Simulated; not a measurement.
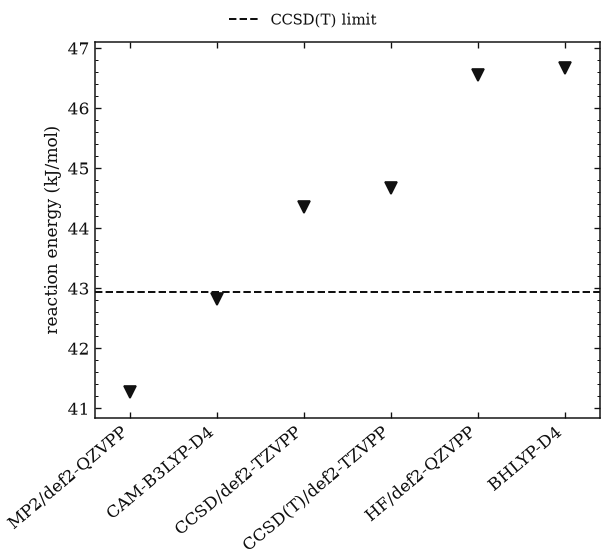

Electronic reaction energy of BSi₂NH₈O₂ (NB(O[SiH3])O[SiH3]) + NH₃ (N) → BSiN₂H₇O (NB(N)O[SiH3]) + SiH₄O (O[SiH3]) (SMILES in brackets) at several levels (functionals in def2-TZVPP unless a basis is named), isolated molecules at PBE0-D4 triple-zeta geometries, minima by their frequencies, no zero-point or thermal terms. The line is frozen-core CCSD(T) at the basis limit (MP2 extrapolated from triple and quadruple zeta, plus CCSD(T) less MP2 in a smaller set). The distance of MP2/def2-QZVPP, CCSD/def2-TZVPP and CCSD(T)/def2-TZVPP to the limit includes basis error.

Question: Which level comes closest to the line (CCSD(T) limit), and which misses most?

Answer: Closest CAM-B3LYP-D4 (42.8 kJ/mol), against 42.9 kJ/mol; farthest BHLYP-D4 (46.7 kJ/mol).

Question: Give the values.

Answer:
| level | kJ/mol | less CCSD(T) limit |
| --- | --- | --- |
| MP2/def2-QZVPP | 41.3 | −1.7 |
| CAM-B3LYP-D4 | 42.8 | −0.1 |
| CCSD/def2-TZVPP | 44.4 | 1.4 |
| CCSD(T)/def2-TZVPP | 44.7 | 1.7 |
| HF/def2-QZVPP | 46.6 | 3.6 |
| BHLYP-D4 | 46.7 | 3.7 |
| CCSD(T) limit | 42.9 | 0.0 |

Known limits of this run: one conformer of each flexible molecule.
